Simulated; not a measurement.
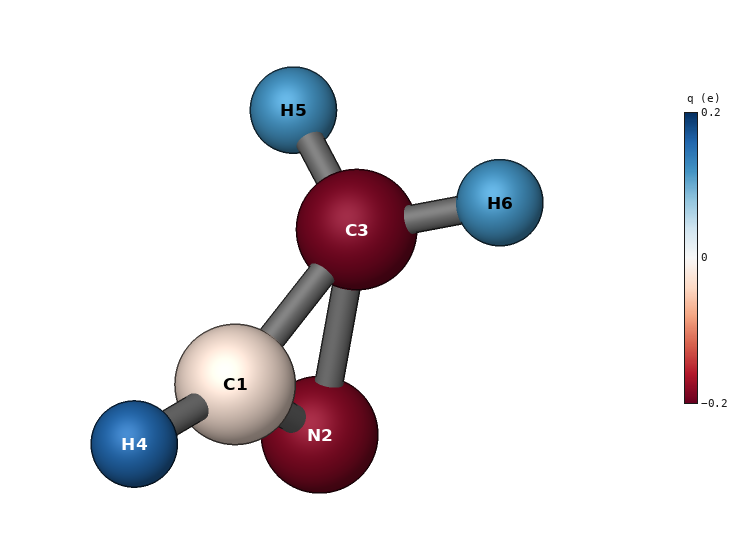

Atoms are coloured by their Mulliken charges. The geometry was computed by an optimisation with PBE0-D4/def2-TZVP. No frequency run is at hand to confirm it as a minimum. Level of theory: RKS PBE0-D4/def2-TZVP.

Give the Mulliken charges atom by atom.

```tsv
atom	value (e)
C1	−0.03
N2	−0.18
C3	−0.19
H4	0.16
H5	0.12
H6	0.12
```

Mulliken values depend strongly on the basis set and can even reverse the polarity of a bond.

Time and hardware: the PBE0-D4/def2-TZVP relaxation behind this (6 atoms in its input) took 7 s of wall time on 2 threads of Arm Neoverse V2. The host was shared, and the program was a development build.
